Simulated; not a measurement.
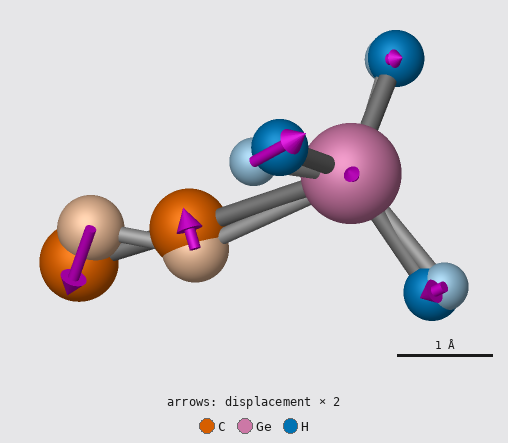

A relaxation of C2H3Ge (charge +1). The starting structure is drawn faded, the final one solid; purple arrows show the displacements, magnified 2 times. The two geometries are superimposed by the best rigid fit.

The picture is a ball-and-stick view, seen at a tilt.

The run was meant to prepare an end point of a later path (torsion) calculation, from a guessed geometry; whether the relaxed structure still is that end point isn't judged here.

Theory: RHF/def2-TZVP. Set-up: no spin polarisation; force threshold 0.015 eV/Å; at most 40 steps.

Q: What did the optimiser do to the structure, and how much energy did it gain?

A: The atom that moves furthest after the best rigid fit is a C atom (0.46 Å). Largest moves by element: C 0.46 Å, H 0.41 Å, Ge 0.08 Å. Near-neighbour distances that change, for instance: C–C 1.178 → 1.352 Å, C–Ge 2.061 → 2.077 Å, Ge–H 1.504 → 1.515 Å, Ge–H 1.533 → 1.525 Å. Bond angles that change, for instance: C–C–Ge 146.3° → 175.9°, C–Ge–H 78.8° → 94.2°, H–Ge–H 121.2° → 118.1°. The energy falls by 33.2 kcal/mol in 8 accepted moves (11 points after the start). Largest force component: 11 eV/Å at the start, 0.0052 eV/Å at the end. The line search rejected the trial steps at points 2, 8, 9 of the run, counted from 0.

The run behind this (6 atoms in its input) took 32 s on 2 threads of AMD EPYC 7B13 (Zen 3), with a peak memory of 0.34 GiB. Launch command: `dft run input.yaml --threads 2 --pin off --max-ram 3072MiB --backend cpu --events-out ev --progress --plain --runs-dir out`. The host was shared with other jobs. The program was a development build.
